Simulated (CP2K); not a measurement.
# Bond angles in 80SiO₂–20Na₂O (mol %) glass

An 80SiO₂–20Na₂O (mol %) glass at 2.48 g/cm³. 75 atoms were held at 4000 K as a melt, then quenched to 300 K at 60 K/ps, with the pair potential of Pedone and co-workers (2006). After that cell and atoms were relaxed with PBE in CP2K.

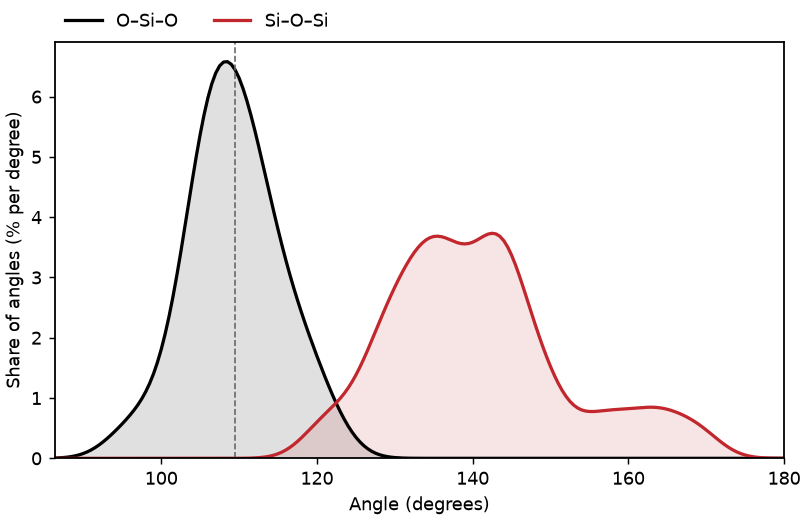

The O–Si–O angles average 109.3° with a standard deviation of 5.6°; every Si atom has four neighbours, and a regular tetrahedron has 109.5° (dashed). The Si–O–Si angles average 140.7° with a standard deviation of 11.2°. The order is thus within the units; the joints between them vary far more. The curves are smoothed by 3°.

Unless a measurement is named, the values are calculated.

Run time: 5.2 min on 8 MPI ranks of Intel Xeon 6975P-C (Granite Rapids), shared host (CP2K, relaxation, PBE, Na2Si4O9, 75 atoms, k-mesh 1×1×1, basis DZVP-MOLOPT-SR-GTH).
